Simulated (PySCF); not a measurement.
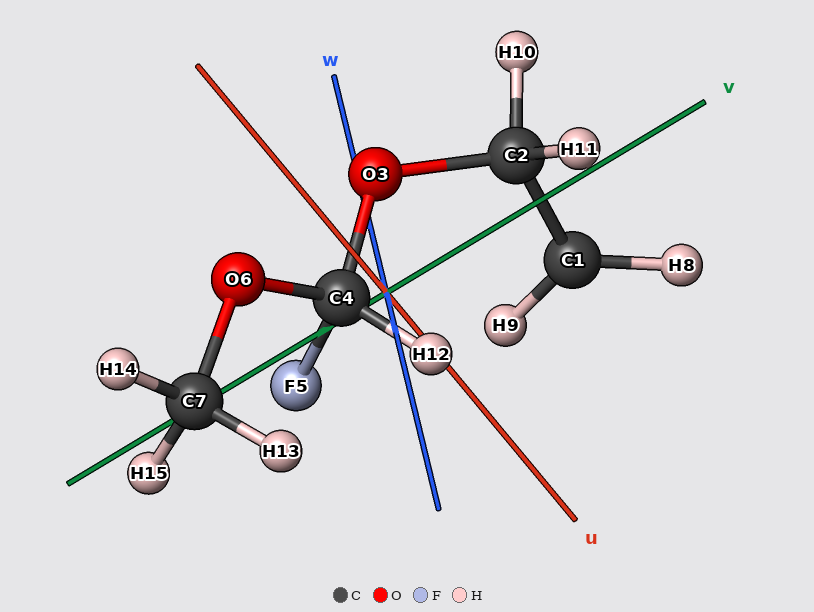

The lines u, v and w are the principal axes of the g tensor. Charge 0, doublet. Computed geometry: GFN2-xTB optimisation. No frequency run is at hand to confirm it as a minimum. Properties computed with UKS B3LYP, pcH-1 on C F H O, non-relativistic, mean-field spin-orbit, GIAO (PySCF 2.14.0).

Question: Along which axis does g lie farthest from the free-electron value?

Answer: Along v: the shift is 667 ppm.

Give the principal values and shifts.

| axis | g | shift (ppm) |
| --- | --- | --- |
| u | 2.00285 | 530 |
| v | 2.00299 | 667 |
| w | 2.00220 | −116 |

Run time: the PySCF run behind this (15 atoms in its input) took 77 s (wall time) on one thread of Arm Neoverse N1, with a peak memory of 1 GiB. The host was shared, so the time is rough.
